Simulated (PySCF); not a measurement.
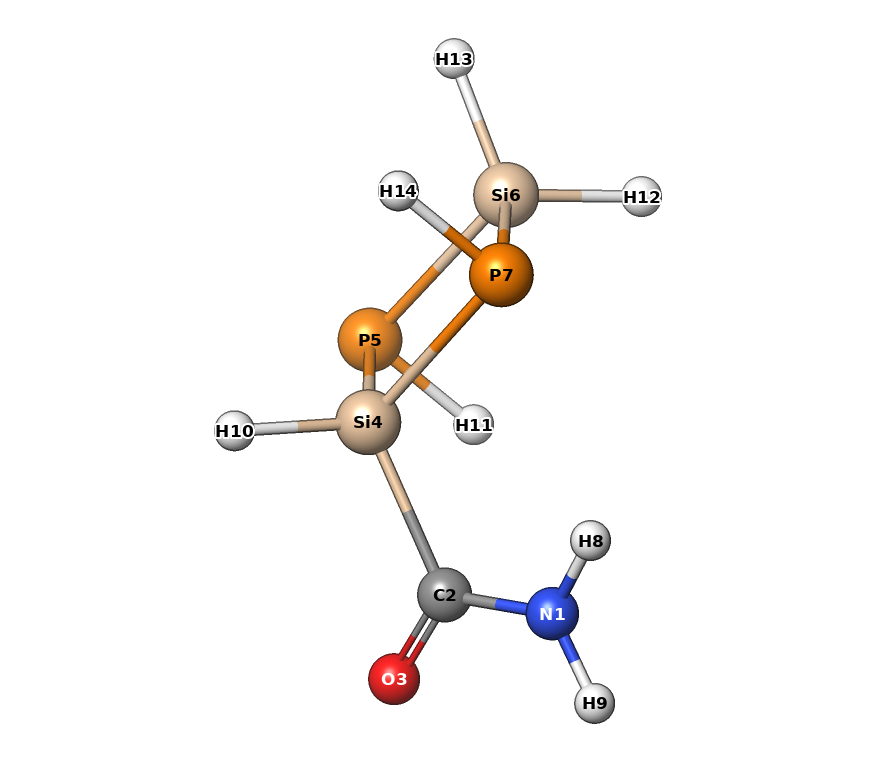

Computed geometry: PBE0-D3(BJ)/def2-SVP optimisation. No frequency run is at hand to confirm it as a minimum. Method: B3LYP/pcJ-1 indirect spin-spin coupling, non-relativistic, gas phase (PySCF 2.14.0). Isotopes: 13C, 1H, 15N, 17O, 31P, 29Si.

Give the spin–spin coupling constants of these pairs, with the number of bonds between them: Si4/P7, Si6/P7, P5/H12, Si6/H11, Si4/H13, Si6/H10.

```
    pair  bonds apart  J (Hz)
 Si4, P7            1    52.6
 Si6, P7            1    41.3
 P5, H12            2     2.3
Si6, H11            2     6.3
Si4, H13            3    −0.8
Si6, H10            3    −1.4
```

The B3LYP/pcJ-1 indirect spin-spin coupling run behind this (14 atoms in its input) took 2 min on one thread of Arm Neoverse V1, with a peak memory of 1.2 GiB. The host was shared with other jobs.
